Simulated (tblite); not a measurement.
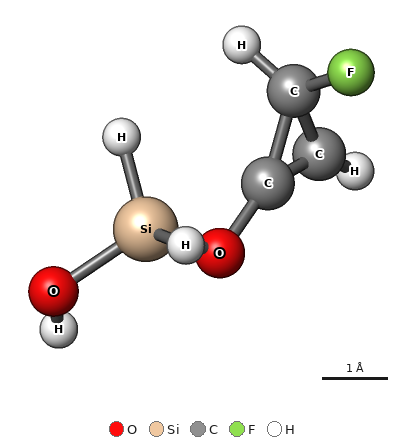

*The starting structure (ball-and-stick view, seen at a tilt).*

Bond lengths as drawn: C–C 1.33 to 1.49 Å, C–F 1.38 Å, C–H 1.09 to 1.10 Å, C–O 1.41 Å, H–O 0.98 Å, H–Si 1.46 to 1.48 Å and O–Si 1.73 to 1.74 Å.

**Geometry relaxation, with input and output: C₃H₅FO₂Si (part 1 of 2)**

The run: geometry relaxation of C₃H₅FO₂Si. Method and program: GFN2-xTB geometry optimisation, gas phase (tblite 0.8.0).

### The input
```
{"job": {"kind": "relax", "xc": "GFN2-xTB", "basis": "xTB"}, "charge": 0, "multiplicity": 1}
O      3.113900    -0.505700    -0.193000
Si     1.655300     0.417000    -0.088600
O      0.289600    -0.537000    -0.602200
C     -0.920400    -0.357900     0.102800
C     -2.143200    -0.805400     0.370700
C     -1.703900     0.416300     1.102900
F     -2.128200     1.657300     0.660800
H      2.918900    -1.411600    -0.518000
H      1.748400     1.604500    -0.930200
H      1.418700     0.761100     1.334200
H     -2.899900    -1.565900     0.132500
H     -1.348000     0.326700     2.131600
```

The first line tells a small driver script what to run in tblite; the rest is the geometry in Å.

Launched with:
```bash
OMP_NUM_THREADS=1 python <driver script> task.json out
```

### The program's output
```
step      E/eV     max force
  0    -640.99307    3.056
  1    -641.35540    1.985
  2    -641.55329    2.372
  3    -641.64188    1.337
  4    -641.68246    0.790
  5    -641.70455    0.409
  6    -641.71605    0.349
  7    -641.72620    0.215
  8    -641.73057    0.145
  9    -641.73329    0.167
 10    -641.73598    0.173
 11    -641.73997    0.186
 12    -641.74570    0.237
 13    -641.75267    0.220
 14    -641.75967    0.205
 15    -641.76574    0.216
 16    -641.77164    0.206
 17    -641.77783    0.210
 18    -641.78251    0.172
 19    -641.78626    0.188
 20    -641.78999    0.175
 21    -641.79370    0.173
 22    -641.79690    0.129
 23    -641.79925    0.103
 24    -641.80118    0.143
 25    -641.80308    0.143
 26    -641.80490    0.117
 27    -641.80619    0.082
 28    -641.80706    0.085
 29    -641.80793    0.109
 30    -641.80912    0.104
 31    -641.81091    0.091
 32    -641.81183    0.077
 33    -641.81238    0.058
 34    -641.81285    0.065
 35    -641.81361    0.074
 36    -641.81456    0.098
 37    -641.81535    0.088
 38    -641.81570    0.050
 39    -641.81583    0.026
 40    -641.81591    0.024
 41    -641.81600    0.030
 42    -641.81607    0.024
 43    -641.81614    0.020
 44    -641.81620    0.022
 45    -641.81629    0.029
 46    -641.81639    0.032
 47    -641.81648    0.026
 48    -641.81659    0.026
 49    -641.81673    0.032
 50    -641.81690    0.042
 51    -641.81706    0.045
 52    -641.81720    0.040
 53    -641.81731    0.034
 54    -641.81745    0.031
 55    -641.81760    0.036
 56    -641.81772    0.035
 57    -641.81782    0.030
 58    -641.81794    0.033
 59    -641.81807    0.034
 60    -641.81817    0.022
 61    -641.81821    0.013
 62    -641.81823    0.011
 63    -641.81824    0.015
 64    -641.81828    0.023
 65    -641.81833    0.025
 66    -641.81836    0.016
 67    -641.81838    0.010
```

### Trajectory as extended XYZ (Å, eV, eV/Å), 39 of the 68 frames kept, from step=0 to step=67
```
12
Properties=species:S:1:pos:R:3:forces:R:3 step=0 energy=-640.99307
O     3.1139   -0.5057   -0.1930   -2.7890   0.0870  -0.4160
Si    1.6553    0.4170   -0.0886    0.8050  -1.1840   0.0750
O     0.2896   -0.5370   -0.6022   -1.4280   1.3090   2.3640
C    -0.9204   -0.3579    0.1028    1.0350  -1.2710  -1.4970
C    -2.1432   -0.8054    0.3707    0.7880  -0.5430  -0.9770
C    -1.7039    0.4163    1.1029    1.0490  -0.5640  -0.4790
F    -2.1282    1.6573    0.6608   -0.0830  -0.1530   0.7030
H     2.9189   -1.4116   -0.5180    0.4600   0.9210   0.3550
H     1.7484    1.6045   -0.9302    0.0040  -0.2620  -0.0680
H     1.4187    0.7611    1.3342    0.1620  -0.2240  -0.4130
H    -2.8999   -1.5659    0.1325    0.6220   1.0120   0.3930
H    -1.3480    0.3267    2.1316   -0.6250   0.8730  -0.0400
12
Properties=species:S:1:pos:R:3:forces:R:3 step=2 energy=-641.55329
O     2.9938   -0.4882   -0.2071    0.4290  -0.7470  -0.2820
Si    1.6769    0.3778   -0.0831   -1.9600   1.3080   0.2740
O     0.2536   -0.4829   -0.5093    1.3770   0.0570  -0.1530
C    -0.9078   -0.4045    0.0603    1.6120   0.8120  -0.1740
C    -2.0916   -0.8181    0.3283   -1.9880  -1.1710   0.0080
C    -1.6529    0.3800    1.0684    0.2460   0.3240   0.3930
F    -2.1304    1.6468    0.6940    0.0990  -0.4110   0.2580
H     2.9370   -1.3899   -0.5089    0.1920  -0.1940  -0.0470
H     1.7485    1.5857   -0.9311   -0.0100  -0.4800   0.0590
H     1.4283    0.7497    1.3141    0.2110  -0.1010  -0.0680
H    -2.8771   -1.5244    0.1484    0.1220   0.3040   0.0670
H    -1.3772    0.3673    2.1294   -0.3290   0.2980  -0.3360
12
Properties=species:S:1:pos:R:3:forces:R:3 step=4 energy=-641.68246
O     2.9865   -0.4983   -0.2143   -0.6440   0.4570  -0.0060
Si    1.6384    0.4029   -0.0767    0.1730   0.0790   0.0650
O     0.2876   -0.4780   -0.5069   -0.0470  -0.1390   0.0700
C    -0.8949   -0.3956    0.0606    0.4130   0.0510  -0.0930
C    -2.1019   -0.8283    0.3238    0.2910   0.1020  -0.0710
C    -1.6435    0.3790    1.0694    0.0100  -0.0690  -0.1010
F    -2.1281    1.6353    0.7037    0.0300  -0.1840   0.1290
H     2.9433   -1.3959   -0.5104    0.0460  -0.3910  -0.1260
H     1.7480    1.5727   -0.9309   -0.0270  -0.0910  -0.1440
H     1.4347    0.7468    1.3133    0.1220   0.0390   0.2790
H    -2.8807   -1.5202    0.1495   -0.1980  -0.0290  -0.0420
H    -1.3882    0.3788    2.1224   -0.1690   0.1740   0.0410
12
Properties=species:S:1:pos:R:3:forces:R:3 step=5 energy=-641.70455
O     2.9644   -0.4927   -0.2179   -0.3310  -0.1680  -0.1720
Si    1.6297    0.4100   -0.0731    0.2500   0.1180   0.1100
O     0.2967   -0.4748   -0.4987   -0.1420  -0.2830  -0.1010
C    -0.8857   -0.3956    0.0571    0.1900   0.0240   0.0010
C    -2.0936   -0.8291    0.3179    0.1410  -0.0390  -0.0940
C    -1.6365    0.3744    1.0651   -0.0370  -0.0260   0.0170
F    -2.1269    1.6275    0.7115   -0.0220  -0.0300  -0.0040
H     2.9475   -1.4031   -0.5123    0.0080   0.1300   0.0400
H     1.7474    1.5654   -0.9333   -0.0350   0.0560  -0.2110
H     1.4396    0.7457    1.3164    0.0980   0.0920   0.3650
H    -2.8845   -1.5170    0.1501   -0.0290   0.0710  -0.0410
H    -1.3969    0.3886    2.1205   -0.0920   0.0540   0.0890
12
Properties=species:S:1:pos:R:3:forces:R:3 step=7 energy=-641.72620
O     2.9320   -0.4965   -0.2302    0.1350  -0.1080  -0.0960
Si    1.6278    0.4251   -0.0627   -0.0780   0.0280   0.0950
O     0.3054   -0.4862   -0.4983    0.0300  -0.0620  -0.0030
C    -0.8725   -0.3941    0.0566    0.0150  -0.0610   0.0210
C    -2.0802   -0.8329    0.3077   -0.0650  -0.0600   0.0050
C    -1.6316    0.3685    1.0637   -0.0300  -0.0210   0.0510
F    -2.1275    1.6197    0.7174   -0.0560   0.0790  -0.1160
H     2.9510   -1.4063   -0.5132   -0.0870  -0.0070  -0.0090
H     1.7447    1.5618   -0.9475   -0.0500   0.0880  -0.1500
H     1.4501    0.7497    1.3386    0.0910   0.0770   0.1790
H    -2.8880   -1.5091    0.1481    0.1230   0.1230  -0.0610
H    -1.4101    0.3997    2.1231   -0.0290  -0.0760   0.0830
12
Properties=species:S:1:pos:R:3:forces:R:3 step=9 energy=-641.73329
O     2.9264   -0.4995   -0.2388    0.0770   0.0480  -0.0390
Si    1.6264    0.4317   -0.0548   -0.0050  -0.0180   0.0050
O     0.3098   -0.4947   -0.4991    0.0430   0.0830   0.1380
C    -0.8674   -0.3963    0.0587   -0.0120  -0.0500   0.0360
C    -2.0761   -0.8345    0.3056    0.0010   0.0440   0.0540
C    -1.6327    0.3662    1.0658    0.0120   0.0160  -0.0100
F    -2.1302    1.6199    0.7129   -0.0020  -0.0250  -0.0700
H     2.9468   -1.4105   -0.5149   -0.1150  -0.0360  -0.0170
H     1.7406    1.5645   -0.9602   -0.0700  -0.0480   0.0040
H     1.4591    0.7557    1.3568    0.0910   0.0330  -0.0190
H    -2.8852   -1.5020    0.1430    0.0240   0.0220  -0.0850
H    -1.4163    0.3989    2.1283   -0.0440  -0.0690   0.0010
12
Properties=species:S:1:pos:R:3:forces:R:3 step=11 energy=-641.73997
O     2.9296   -0.4992   -0.2504   -0.0600   0.0540  -0.0320
Si    1.6277    0.4351   -0.0475    0.1670   0.0230  -0.0290
O     0.3158   -0.4955   -0.4874    0.0210   0.0380   0.1370
C    -0.8637   -0.4024    0.0644    0.0180   0.0680   0.0920
C    -2.0741   -0.8332    0.3087    0.0450   0.0340   0.0110
C    -1.6331    0.3664    1.0676    0.0090   0.0270  -0.0300
F    -2.1328    1.6185    0.7017    0.0590  -0.0930   0.0130
H     2.9314   -1.4154   -0.5173   -0.1060   0.0550   0.0140
H     1.7301    1.5632   -0.9709   -0.0710  -0.1310   0.1110
H     1.4757    0.7644    1.3711    0.0920   0.0020  -0.1450
H    -2.8799   -1.4934    0.1302   -0.1130  -0.0830  -0.0880
H    -1.4255    0.3909    2.1332   -0.0610   0.0070  -0.0540
12
Properties=species:S:1:pos:R:3:forces:R:3 step=12 energy=-641.74570
O     2.9314   -0.4979   -0.2625   -0.1050   0.0230  -0.0300
Si    1.6319    0.4389   -0.0410    0.2300   0.0440  -0.0380
O     0.3227   -0.4942   -0.4715    0.0050  -0.0340   0.1030
C    -0.8596   -0.4067    0.0719    0.0360   0.1280   0.1140
C    -2.0720   -0.8322    0.3115    0.0490  -0.0260  -0.0530
C    -1.6327    0.3670    1.0686   -0.0300   0.0070  -0.0160
F    -2.1338    1.6148    0.6915    0.0860  -0.0770   0.0630
H     2.9140   -1.4183   -0.5191   -0.0870   0.1070   0.0320
H     1.7182    1.5582   -0.9780   -0.0570  -0.1250   0.1420
H     1.4940    0.7725    1.3800    0.0910  -0.0070  -0.1860
H    -2.8770   -1.4867    0.1159   -0.1550  -0.1130  -0.0740
H    -1.4361    0.3838    2.1362   -0.0610   0.0730  -0.0560
12
Properties=species:S:1:pos:R:3:forces:R:3 step=14 energy=-641.75967
O     2.9307   -0.4944   -0.2951   -0.0100  -0.0430  -0.0180
Si    1.6502    0.4508   -0.0264    0.1020   0.0070  -0.0470
O     0.3429   -0.4925   -0.4242    0.0030  -0.1600   0.0300
C    -0.8471   -0.4118    0.0959    0.0290   0.0860   0.0720
C    -2.0654   -0.8344    0.3127    0.0230  -0.1200  -0.1650
C    -1.6337    0.3666    1.0710   -0.1640  -0.0830   0.0360
F    -2.1317    1.6035    0.6706    0.0790   0.0680   0.1130
H     2.8661   -1.4205   -0.5221   -0.0300   0.0840   0.0270
H     1.6857    1.5402   -0.9886   -0.0010   0.0430   0.0780
H     1.5462    0.7927    1.3915    0.0870   0.0170  -0.1220
H    -2.8756   -1.4733    0.0766   -0.0690  -0.0650  -0.0200
H    -1.4671    0.3724    2.1415   -0.0480   0.1660   0.0150
12
Properties=species:S:1:pos:R:3:forces:R:3 step=16 energy=-641.77164
O     2.9296   -0.4925   -0.3246    0.1390  -0.0450  -0.0090
Si    1.6701    0.4609   -0.0177   -0.1400  -0.0790  -0.0700
O     0.3625   -0.5007   -0.3783    0.0360  -0.1290   0.0420
C    -0.8345   -0.4119    0.1213   -0.0430  -0.0940  -0.0130
C    -2.0575   -0.8438    0.3018   -0.0280  -0.0160  -0.1050
C    -1.6460    0.3595    1.0749   -0.1480  -0.0900   0.0230
F    -2.1240    1.5982    0.6614    0.0220   0.1270   0.0850
H     2.8222   -1.4189   -0.5235    0.0170  -0.0450  -0.0080
H     1.6572    1.5278   -0.9922    0.0330   0.2020  -0.0270
H     1.5990    0.8116    1.3924    0.0800   0.0550   0.0150
H    -2.8787   -1.4661    0.0409    0.0950   0.0010   0.0100
H    -1.4988    0.3752    2.1470   -0.0630   0.1130   0.0570
12
Properties=species:S:1:pos:R:3:forces:R:3 step=18 energy=-641.78251
O     2.9369   -0.4934   -0.3530    0.0290  -0.0200   0.0070
Si    1.6848    0.4645   -0.0162   -0.1220  -0.0410  -0.0720
O     0.3814   -0.5195   -0.3304    0.0030  -0.0660   0.0730
C    -0.8249   -0.4171    0.1460   -0.0570  -0.1410  -0.0170
C    -2.0524   -0.8525    0.2844   -0.0840   0.1430   0.0450
C    -1.6686    0.3478    1.0798    0.0460   0.0450  -0.0190
F    -2.1138    1.6009    0.6597   -0.0120   0.0190   0.0350
H     2.7812   -1.4187   -0.5249    0.0880  -0.0750  -0.0280
H     1.6322    1.5297   -0.9948    0.0380   0.1530  -0.0070
H     1.6557    0.8335    1.3912    0.0650   0.0430   0.0070
H    -2.8769   -1.4621    0.0065    0.1120  -0.0320  -0.0150
H    -1.5343    0.3861    2.1553   -0.1050  -0.0280  -0.0080
12
Properties=species:S:1:pos:R:3:forces:R:3 step=19 energy=-641.78626
O     2.9407   -0.4947   -0.3587   -0.0680   0.0050   0.0120
Si    1.6857    0.4631   -0.0194   -0.0360   0.0090  -0.0420
O     0.3850   -0.5277   -0.3174   -0.0190  -0.0580   0.0620
C    -0.8244   -0.4217    0.1515   -0.0210  -0.0760   0.0150
C    -2.0540   -0.8517    0.2797   -0.0940   0.1430   0.0770
C    -1.6752    0.3452    1.0807    0.1110   0.0990  -0.0250
F    -2.1108    1.6036    0.6621   -0.0130  -0.0200   0.0040
H     2.7743   -1.4196   -0.5256    0.1100  -0.0640  -0.0310
H     1.6281    1.5362   -0.9942    0.0290   0.0810   0.0250
H     1.6709    0.8398    1.3890    0.0550   0.0230  -0.0400
H    -2.8737   -1.4633   -0.0014    0.0540  -0.0630  -0.0320
H    -1.5454    0.3900    2.1572   -0.1080  -0.0790  -0.0260
12
Properties=species:S:1:pos:R:3:forces:R:3 step=21 energy=-641.79370
O     2.9420   -0.4977   -0.3680   -0.1730   0.0030  -0.0040
Si    1.6841    0.4617   -0.0272    0.0900   0.0550   0.0180
O     0.3903   -0.5461   -0.2917   -0.0390  -0.0250   0.0270
C    -0.8250   -0.4335    0.1623    0.0100   0.0730   0.0760
C    -2.0626   -0.8425    0.2753   -0.0100   0.0320   0.0330
C    -1.6796    0.3468    1.0811    0.0810   0.0980  -0.0040
F    -2.1064    1.6083    0.6665    0.0070  -0.0010  -0.0610
H     2.7713   -1.4248   -0.5288    0.1230   0.0110  -0.0230
H     1.6234    1.5526   -0.9914    0.0020  -0.0610   0.0720
H     1.7002    0.8518    1.3820    0.0250  -0.0070  -0.1070
H    -2.8648   -1.4692   -0.0163   -0.0450  -0.0600  -0.0230
H    -1.5715    0.3919    2.1595   -0.0710  -0.1190  -0.0040
12
Properties=species:S:1:pos:R:3:forces:R:3 step=23 energy=-641.79925
O     2.9325   -0.5001   -0.3848   -0.0460  -0.0160  -0.0320
Si    1.6880    0.4661   -0.0286   -0.0030  -0.0230   0.0210
O     0.3991   -0.5612   -0.2556   -0.0230   0.0400   0.0110
C    -0.8221   -0.4413    0.1806   -0.0090   0.0840   0.0530
C    -2.0676   -0.8352    0.2719    0.0870  -0.0460  -0.0290
C    -1.6800    0.3518    1.0819   -0.0920  -0.0050   0.0210
F    -2.1016    1.6106    0.6621    0.0380   0.0530  -0.0680
H     2.7656   -1.4296   -0.5338    0.0990   0.0180  -0.0240
H     1.6119    1.5586   -0.9882   -0.0150  -0.0680   0.0370
H     1.7394    0.8666    1.3734    0.0050   0.0070  -0.0400
H    -2.8579   -1.4721   -0.0385   -0.0100   0.0300   0.0310
H    -1.6060    0.3852    2.1629   -0.0290  -0.0730   0.0170
12
Properties=species:S:1:pos:R:3:forces:R:3 step=25 energy=-641.80308
O     2.9230   -0.5016   -0.4079    0.0850  -0.0020  -0.0390
Si    1.6945    0.4697   -0.0249   -0.0730  -0.0790   0.0010
O     0.4094   -0.5687   -0.2154   -0.0080   0.0600   0.0050
C    -0.8162   -0.4420    0.2033   -0.0250   0.0090   0.0090
C    -2.0636   -0.8356    0.2657    0.0430  -0.0070  -0.0150
C    -1.6892    0.3531    1.0847   -0.1340  -0.0510   0.0020
F    -2.0940    1.6133    0.6507    0.0390   0.0190  -0.0050
H     2.7559   -1.4325   -0.5398    0.0780  -0.0310  -0.0320
H     1.5939    1.5536   -0.9857   -0.0200  -0.0080  -0.0210
H     1.7820    0.8830    1.3668    0.0000   0.0230   0.0510
H    -2.8531   -1.4680   -0.0618    0.0490   0.0670   0.0510
H    -1.6414    0.3750    2.1678   -0.0340   0.0000  -0.0070
12
Properties=species:S:1:pos:R:3:forces:R:3 step=26 energy=-641.80490
O     2.9196   -0.5027   -0.4208    0.1090   0.0250  -0.0340
Si    1.6966    0.4692   -0.0235   -0.0410  -0.0610   0.0050
O     0.4138   -0.5718   -0.1941   -0.0110   0.0470   0.0000
C    -0.8136   -0.4415    0.2158   -0.0200  -0.0210  -0.0010
C    -2.0607   -0.8361    0.2617   -0.0080   0.0250   0.0060
C    -1.6981    0.3526    1.0862   -0.0850  -0.0400  -0.0080
F    -2.0885    1.6157    0.6449    0.0230  -0.0160   0.0290
H     2.7542   -1.4344   -0.5439    0.0680  -0.0560  -0.0360
H     1.5844    1.5512   -0.9840   -0.0230   0.0010  -0.0380
H     1.8045    0.8921    1.3633   -0.0030   0.0170   0.0670
H    -2.8495   -1.4647   -0.0725    0.0360   0.0440   0.0330
H    -1.6615    0.3697    2.1701   -0.0460   0.0340  -0.0220
12
Properties=species:S:1:pos:R:3:forces:R:3 step=28 energy=-641.80706
O     2.9192   -0.5041   -0.4356    0.0680   0.0470  -0.0210
Si    1.6969    0.4648   -0.0234    0.0710   0.0120   0.0180
O     0.4158   -0.5747   -0.1713   -0.0130   0.0030  -0.0110
C    -0.8131   -0.4413    0.2300    0.0200  -0.0220   0.0000
C    -2.0596   -0.8342    0.2571   -0.0730   0.0260   0.0150
C    -1.7122    0.3518    1.0876    0.0310   0.0150   0.0040
F    -2.0805    1.6195    0.6414   -0.0200  -0.0250   0.0380
H     2.7635   -1.4386   -0.5509    0.0560  -0.0370  -0.0300
H     1.5747    1.5500   -0.9814   -0.0250  -0.0320  -0.0310
H     1.8279    0.9024    1.3591   -0.0110  -0.0130   0.0390
H    -2.8435   -1.4613   -0.0806   -0.0500  -0.0280  -0.0200
H    -1.6879    0.3651    2.1712   -0.0530   0.0550  -0.0010
12
Properties=species:S:1:pos:R:3:forces:R:3 step=30 energy=-641.80912
O     2.9246   -0.5038   -0.4454   -0.0140  -0.0050  -0.0060
Si    1.7000    0.4611   -0.0226    0.0980   0.0310   0.0090
O     0.4153   -0.5754   -0.1611    0.0100  -0.0110  -0.0020
C    -0.8144   -0.4429    0.2382    0.0040  -0.0080   0.0040
C    -2.0633   -0.8302    0.2553   -0.0330  -0.0170  -0.0110
C    -1.7201    0.3518    1.0887    0.0780   0.0350   0.0230
F    -2.0769    1.6210    0.6432   -0.0520   0.0290  -0.0010
H     2.7796   -1.4426   -0.5582    0.0530   0.0720  -0.0110
H     1.5685    1.5477   -0.9820   -0.0140  -0.0720   0.0000
H     1.8385    0.9068    1.3598   -0.0110  -0.0450  -0.0150
H    -2.8424   -1.4608   -0.0838   -0.0860  -0.0430  -0.0390
H    -1.7080    0.3666    2.1713   -0.0350   0.0340   0.0480
12
Properties=species:S:1:pos:R:3:forces:R:3 step=32 energy=-641.81183
O     2.9322   -0.5020   -0.4561   -0.0030   0.0270   0.0120
Si    1.7086    0.4571   -0.0198   -0.0220  -0.0100  -0.0120
O     0.4141   -0.5717   -0.1540    0.0160  -0.0380   0.0210
C    -0.8172   -0.4443    0.2456    0.0070   0.0080  -0.0070
C    -2.0692   -0.8266    0.2536    0.0270  -0.0230  -0.0070
C    -1.7240    0.3535    1.0911    0.0010   0.0160   0.0180
F    -2.0771    1.6238    0.6461   -0.0500   0.0470  -0.0340
H     2.8087   -1.4431   -0.5687    0.0170   0.0580  -0.0020
H     1.5611    1.5362   -0.9840    0.0100  -0.0420  -0.0050
H     1.8437    0.9059    1.3619    0.0130  -0.0540  -0.0180
H    -2.8479   -1.4613   -0.0858   -0.0260   0.0150  -0.0210
H    -1.7317    0.3718    2.1736    0.0110  -0.0030   0.0550
12
Properties=species:S:1:pos:R:3:forces:R:3 step=34 energy=-641.81285
O     2.9345   -0.4990   -0.4626    0.0290   0.0450   0.0120
Si    1.7116    0.4552   -0.0184   -0.0600  -0.0230  -0.0080
O     0.4157   -0.5725   -0.1449   -0.0040  -0.0530   0.0250
C    -0.8170   -0.4441    0.2508    0.0030   0.0140   0.0050
C    -2.0692   -0.8267    0.2524   -0.0010   0.0130   0.0210
C    -1.7269    0.3549    1.0931   -0.0320   0.0000  -0.0080
F    -2.0792    1.6267    0.6437   -0.0260  -0.0230   0.0000
H     2.8188   -1.4402   -0.5736    0.0070   0.0130  -0.0040
H     1.5562    1.5275   -0.9853    0.0110   0.0030  -0.0290
H     1.8514    0.9039    1.3614    0.0200  -0.0430   0.0060
H    -2.8509   -1.4589   -0.0906    0.0320   0.0490  -0.0030
H    -1.7439    0.3726    2.1775    0.0210   0.0050  -0.0170
```

Run time: the GFN2-xTB geometry optimisation behind this (12 atoms in its input) took 0.54 s on one thread of Arm Neoverse N1, with a peak memory of 0.18 GiB. The host was shared with other jobs, which can slow a run.
